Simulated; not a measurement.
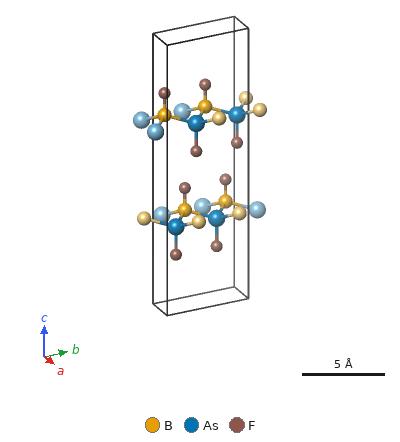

**Figure 1.** The structure as given in the input (ball-and-stick view of the 1 × 2 repeat of the cell, with the vacuum cut short, seen slightly off an axis; neighbours outside the cell are drawn fainter).

## Single-point calculation, with input and output: BAsF₂

BAsF₂ (slab, 8 atoms in the cell), computed with DFT PBE+D3(BJ), scalar-relativistic, plane waves, PAW, no spin polarisation.

Figures and captions count atoms from 1; the log counts them from 0 in places.

Input file
```yaml
crystal:
  lattice:
    - [3.4926200869, 0.0, 0.0]
    - [-1.7463100434, 3.024697721, 0.0]
    - [0.0, 0.0, 25.0305569536]
  atoms:
    - { symbol: B, position: [0.3333333333, 0.6666666667, 0.2750263034] }
    - { symbol: As, position: [0.6666666667, 0.3333333333, 0.2496794455] }
    - { symbol: F, position: [0.3333333333, 0.6666666667, 0.3302075336] }
    - { symbol: F, position: [0.6666666667, 0.3333333333, 0.1797802585] }
    - { symbol: B, position: [0.3333333333, 1.1666666667, 0.5241329649] }
    - { symbol: As, position: [0.6666666667, 0.8333333333, 0.4987861069] }
    - { symbol: F, position: [0.3333333333, 1.1666666667, 0.5793141951] }
    - { symbol: F, position: [0.6666666667, 0.8333333333, 0.42888692] }
basis:
  ecutwfc: 420
kpoints:
  mp_grid: { grid: [9, 9, 1] }
hamiltonian:
  xc: pbe
  dispersion: d3bj
scf:
  occupations: { method: gaussian, width: 0.05 }
output:
  forces: true
  eigenvalues: true
efield:
  axis: 3
  dipole_correction: true
  ramp_width: 0.04
```

Hardware: 1 thread of Arm Neoverse N1, 98 GiB of memory available, shared host.

Launched with:
```bash
dft run input.yaml --threads 1 --pin off --max-ram 3072MiB --backend cpu --events-out ev --progress --plain --runs-dir out
```

What the program printed
```
Engine: dft, aarch64-unknown-linux-gnu
Pseudopotentials: kind: paw
Pseudopotential: B, paw, valence charge 3, recommended cutoff 420 eV (normal), B.paw
Pseudopotential: As, paw, valence charge 15, recommended cutoff 420 eV (normal), As.paw
Pseudopotential: F, paw, valence charge 7, recommended cutoff 420 eV (normal), F.paw
Functional definition: PBE
  parameter kappa = 0.804
  parameter beta = 0.06672455060314922
  exchange = pbe_x(kappa = kappa, mu = beta*pi^2/3)
  correlation = pbe_c(beta = beta)
Crystal: 8 atoms, lattice volume = 264.426 Å³
Basis set: ecut = 420 eV, 5153 PW (Γ), exchange–correlation on 48×48×360 points (8 copies of the dense FFT grid, shifted against one another)
Bands: 40, of which v1, the nominal top of the filled ones, is band 32 counted from 1 (31 counted from 0)
Symmetry: 2 space group operations
Space group: Cm (ITA 8), of the structure as read, at distance tolerance 6.4e-5 Å
k-points: 25 of 81 (time reversal used)
Non-local potential: B, projectors of the file, l = 0: 2, l = 1: 2, l = 2: 1
Non-local potential: As, projectors of the file, l = 0: 2, l = 1: 2, l = 2: 3, l = 3: 1
Non-local potential: F, projectors of the file, l = 0: 2, l = 1: 2, l = 2: 1
PAW form: soft (Blöchl's): semilocal exchange-correlation on the pseudo side does not see the compensation charge
PAW one-centre angular grid: B, 110 points (default); XC on 64 Gauss nodes
PAW one-centre angular grid: As, 590 points (default); XC on 64 Gauss nodes
PAW one-centre angular grid: F, 110 points (default); XC on 64 Gauss nodes
Initial density: superposition of atomic densities (neutral atoms: chi_scale 0, normalization atom), corrected by the library's trained network
Initial wavefunctions: pseudopotential atomic-orbital guess
Functional: x = pbe(κ = 0.804, μ = 0.2195149727645171), c = pbe(β = 0.06672455060314922)
SCF iter   1: F=—  HF=-13258.351737 eV  |F-HF|=—  |Δ(HF+E_count)|=         —  Δρ=5.06e-3  dr2=9.76e-2  ethr=1.77e-3  p=0.054 e·Å  D=3.70e-2 V/Å  ΔV_dip=-0.93 eV  dr2_dipole=4.43e-3  V_vac-E_F(+/−)=5.50/6.43 eV  ⟨swp⟩=6.8  Hψ=4495  notcnv=0  defer=11
efield: sawtooth ramp at fractional position 0.8595 (placed from the atoms, in the widest stretch of the axis that holds none; the zero of the levels goes with the place), width 0.0400; the density the first Hamiltonian is built on has a dipole p = 0.054 e·Å; the dipole correction subtracts the counter field D = 3.70e-2 V/Å, which shifts the + side's vacuum level by -0.93 eV against the − side's; the planar-averaged density in the ramp window peaks in size at 3.8e-5 e/Å³
preconditioner: auto → Resta (q_TF=auto, 2.154 Å⁻¹)  ε∞=2.5  [insulator: Δε(μ)=0.702 eV  Ē_g=11.159 eV  σ=0.050 eV  W_gap=1.00  n_scr=46 (ndim 8)  ℏωp=13.7 eV  f_vac=0.577  D(μ)=0.00/eV (n_scr^D=0)  ε∞_Penn≈2.5  vacuum switching on, ρ_ref=9.0e-3 e/Å³]
SCF iter   2: F=—  HF=-13258.330685 eV  |F-HF|=—  |Δ(HF+E_count)|=   2.11e-2  Δρ=2.83e-3  dr2=1.58e-2  ethr=1.52e-4  p=0.036 e·Å  D=2.48e-2 V/Å  ΔV_dip=-0.62 eV  dr2_dipole=1.59e-3  V_vac-E_F(+/−)=5.81/6.43 eV  ⟨swp⟩=3.0  Hψ=1845  notcnv=0  defer=89
SCF iter   3: F=—  HF=-13258.327884 eV  |F-HF|=—  |Δ(HF+E_count)|=   2.80e-3  Δρ=1.00e-3  dr2=4.38e-3  ethr=2.47e-5  p=0.052 e·Å  D=3.55e-2 V/Å  ΔV_dip=-0.89 eV  dr2_dipole=1.18e-5  V_vac-E_F(+/−)=5.75/6.64 eV  ⟨swp⟩=2.0  Hψ=1556  notcnv=0  defer=89
SCF iter   4: F=—  HF=-13258.327736 eV  |F-HF|=—  |Δ(HF+E_count)|=   1.48e-4  Δρ=6.21e-4  dr2=1.47e-3  ethr=6.84e-6  p=0.056 e·Å  D=3.82e-2 V/Å  ΔV_dip=-0.96 eV  dr2_dipole=2.06e-5  V_vac-E_F(+/−)=5.77/6.73 eV  ⟨swp⟩=2.0  Hψ=1411  notcnv=0  defer=87
SCF iter   5: F=—  HF=-13258.327691 eV  |F-HF|=—  |Δ(HF+E_count)|=   4.51e-5  Δρ=1.41e-4  dr2=1.16e-4  ethr=2.30e-6  p=0.060 e·Å  D=4.10e-2 V/Å  ΔV_dip=-1.03 eV  dr2_dipole=7.81e-7  V_vac-E_F(+/−)=5.79/6.81 eV  ⟨swp⟩=2.0  Hψ=1353  notcnv=0  defer=87
SCF iter   6: F=—  HF=-13258.327695 eV  |F-HF|=—  |Δ(HF+E_count)|=   3.71e-6  Δρ=4.95e-5  dr2=7.02e-6  ethr=1.81e-7  p=0.062 e·Å  D=4.23e-2 V/Å  ΔV_dip=-1.06 eV  dr2_dipole=1.51e-7  V_vac-E_F(+/−)=5.79/6.85 eV  ⟨swp⟩=2.0  Hψ=1390  notcnv=0  defer=87
SCF iter   7: F=—  HF=-13258.327750 eV  |F-HF|=—  |Δ(HF+E_count)|=   5.55e-5  Δρ=1.98e-5  dr2=7.55e-7  ethr=1.10e-8  p=0.062 e·Å  D=4.26e-2 V/Å  ΔV_dip=-1.07 eV  dr2_dipole=4.11e-8  V_vac-E_F(+/−)=5.79/6.85 eV  ⟨swp⟩=2.9  Hψ=1982  notcnv=0  defer=87
SCF iter   8: F=—  HF=-13258.327751 eV  |F-HF|=—  |Δ(HF+E_count)|=   1.09e-6  Δρ=9.79e-6  dr2=2.36e-7  ethr=1.18e-9  p=0.062 e·Å  D=4.27e-2 V/Å  ΔV_dip=-1.07 eV  dr2_dipole=1.27e-10  V_vac-E_F(+/−)=5.79/6.86 eV  ⟨swp⟩=2.0  Hψ=1391  notcnv=0  defer=87
SCF iter   9: F=-13258.327751 eV  HF=-13258.327751 eV  |F-HF|=7.30e-9  |Δ(HF+E_count)|=   2.43e-8  Δρ=2.94e-6  dr2=2.12e-8  ethr=1.56e-10  p=0.062 e·Å  D=4.27e-2 V/Å  ΔV_dip=-1.07 eV  dr2_dipole=2.25e-10  V_vac-E_F(+/−)=5.79/6.86 eV  ⟨swp⟩=14.4  Hψ=4675  notcnv=0
SCF 1 converged in 9 iterations: F = -13258.327751 eV  dr2 = 2.12e-8
  greatest PAW one-centre occupation: 0.999 electrons in one spin orbital (limit 2), on the As atom at site 5 (counted from 0), in its partial waves of l = 2
```

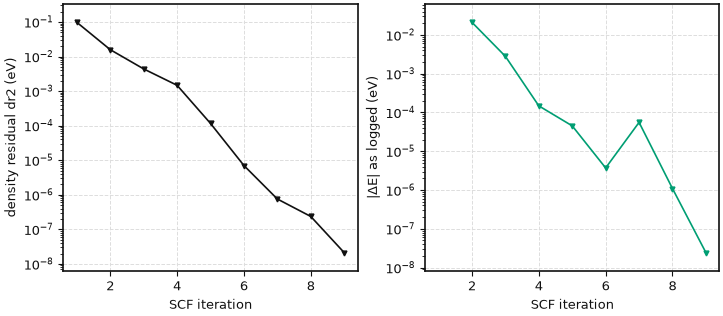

**Figure 2.** Convergence of the self-consistent field: density residual dr2 and size of the energy change against the SCF iteration. The residual falls at every step.

```
SCF converged after 9 iterations
Free energy (F): -13258.327751 eV
Harris-Foulkes:  -13258.327751 eV  (|F-HF|=7.30e-9)
Internal energy: -13258.327751 eV  (E = F + TS)
E sigma→0 (E₀):  -13258.327751 eV
Fermi energy:    -1.175049 eV
Dipole field:    D = 0.042690 V/Å  (p = 0.062383 e·Å, saw-weighted, corrected)
Work function:   Φ+ = 5.7875 eV   Φ− = 6.8561 eV
Levels:          The Fermi level and band energies are counted from a zero that moves with the ramp; work functions are not
--- Per-component energies (eV) ---
  E_band       = -1228.260603
  E_kinetic    = 1123.657757
  E_local      = -48971.686986  (includes V_loc(G=0)·N_el)
  E_nonlocal   = -1021.802007
  E_hartree    = 24044.774739
  E_xc         = -537.594085
  E_vxc        = -638.296140  (∫ρ·V_xc dr)
  E_paw        = -4632.104249  (= ΣΔE_a)
  E_vpaw       = 190.277910  (= ΣTr[D̂ρ^β])
  E_aug_tail   = 0.008250  (compensation charges beyond the density's cutoff)
  E_efield     = 0.001332  (sawtooth field / dipole correction)
  E_vefield    = 0.044592  (∫n·V_field dr)
  E_ewald      = 16737.250110
  E_disp       = -0.832612  (pairwise vdW)
  E_smearing   = -0.000000  (= −TS)
  E_closure    = 0.000000  (closes the sum)
  Σ components = -13258.327751   (vs F -13258.327751, Δ=0.00e0)
--- Forces (eV/Å), atoms counted from 1 ---
  atom   1  B     -0.00342390    -0.00197679     0.00562302
  atom   2  As     0.00060547     0.00034957     0.01767459
  atom   3  F     -0.03371055    -0.01946279    -0.08762260
  atom   4  F     -0.00051064    -0.00029482     0.00066475
  atom   5  B     -0.00154535    -0.00089221    -0.00228846
  atom   6  As     0.00609211     0.00351728    -0.00998912
  atom   7  F      0.00124902     0.00072112    -0.00213820
  atom   8  F      0.03124772     0.01804088     0.07813846
  max |Σ_I F_I| component: 6.24e-5 eV/Å
--- Band table (eV; the first three rows and the last of 25) ---
  k-point 0: bands = ["-38.0926", "-37.9670", "-37.9670", "-37.8048", "-37.8048", "-37.5733", "-37.4477", "-37.4476", "-37.2852", "-37.2852", "-26.7432", "-26.2333", "-25.8669", "-25.3395", "-14.8512", "-14.3277", "-9.7162", "-9.1731", "-7.7654", "-7.2133", "-7.2115", "-7.1886", "-6.6978", "-6.6897", "-6.2672", "-6.2621", "-5.7350", "-5.7348", "-1.9350", "-1.9344", "-1.4135", "-1.4134", "-0.9402", "-0.3897", "2.1419", "2.6648", "2.9078", "2.9080", "3.4291", "3.4294"]
  k-point 1: bands = ["-38.0922", "-37.9674", "-37.9671", "-37.8048", "-37.8039", "-37.5728", "-37.4480", "-37.4477", "-37.2852", "-37.2842", "-26.7346", "-26.2245", "-25.8586", "-25.3311", "-14.7226", "-14.1991", "-9.7110", "-9.1715", "-7.8537", "-7.3400", "-7.2590", "-7.2282", "-6.7611", "-6.7389", "-6.3456", "-6.2824", "-5.8170", "-5.7542", "-2.9435", "-2.4216", "-2.2001", "-1.6789", "-0.4746", "0.0874", "2.2948", "2.8091", "3.2688", "3.4942", "3.7792", "4.0154"]
  k-point 2: bands = ["-38.0910", "-37.9682", "-37.9674", "-37.8047", "-37.8015", "-37.5717", "-37.4488", "-37.4480", "-37.2851", "-37.2818", "-26.7127", "-26.2023", "-25.8377", "-25.3099", "-14.3508", "-13.8271", "-9.7325", "-9.2045", "-8.1059", "-7.6279", "-7.4633", "-7.3806", "-6.9975", "-6.8629", "-6.4860", "-6.3318", "-5.9621", "-5.8028", "-4.3416", "-3.8171", "-2.7039", "-2.1825", "0.1139", "0.6599", "1.8863", "2.4055", "4.5115", "4.8660", "5.0464", "5.1234"]
  k-point 24: bands = ["-38.0886", "-37.9697", "-37.9680", "-37.8039", "-37.7971", "-37.5692", "-37.4504", "-37.4487", "-37.2843", "-37.2774", "-26.6673", "-26.1552", "-25.7948", "-25.2654", "-13.1274", "-12.6024", "-10.3896", "-9.8847", "-8.6945", "-8.1920", "-8.0844", "-7.7403", "-7.5433", "-7.2198", "-6.6209", "-6.4104", "-6.0807", "-5.8795", "-5.8183", "-5.2927", "-3.8570", "-3.3340", "1.4444", "1.9647", "2.1320", "2.6492", "4.7825", "5.3159", "6.9467", "7.2849"]
```

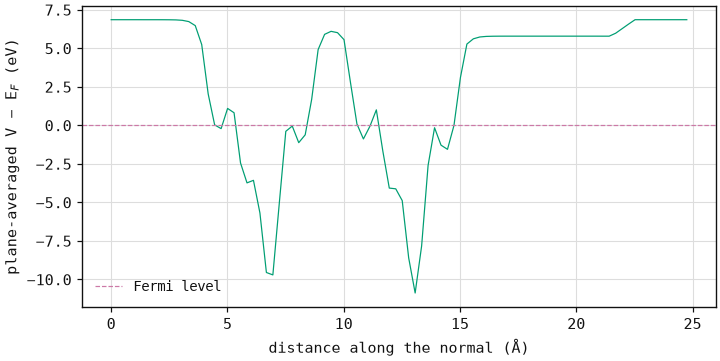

**Figure 3.** Plane average of the electrostatic potential energy of an electron across the cell, from the Fermi level. The vacuum level lies 5.79 eV above the Fermi level on the upper side and 6.86 eV on the lower.

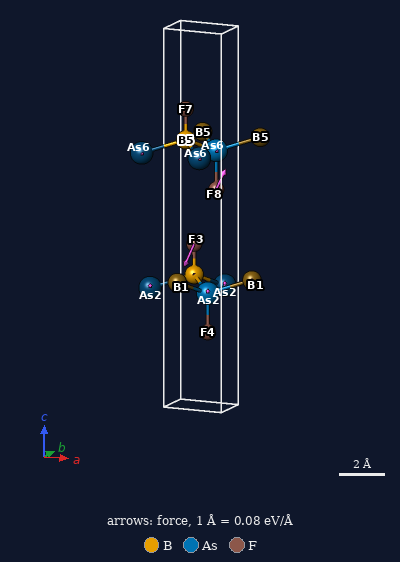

**Figure 4.** Forces on the atoms as pink arrows (ball-and-stick view of the cell of the calculation, with the vacuum cut short, seen slightly off an axis; neighbours outside the cell are drawn fainter; atoms are numbered from 1 in the order of the input); the smallest are left out. The largest act on F3 (0.10 eV/Å); F8 (0.09 eV/Å). The geometry is not a stationary point of this energy.

Results in brief

| quantity | value |
| --- | --- |
| outcome | converged |
| electrons treated | 64 |
| free energy | −13258.3278 eV |
| work function, top face | 5.79 eV |
| work function, bottom face | 6.86 eV |
| Fermi energy | −1.175 eV |
| gap on the k-point mesh | 0.47 eV |
| work function (upper face) | 5.79 eV |
| largest force (length of the vector) | 0.096 eV/Å |
| wall time | 55 s |
| peak memory | 0.52 GiB |
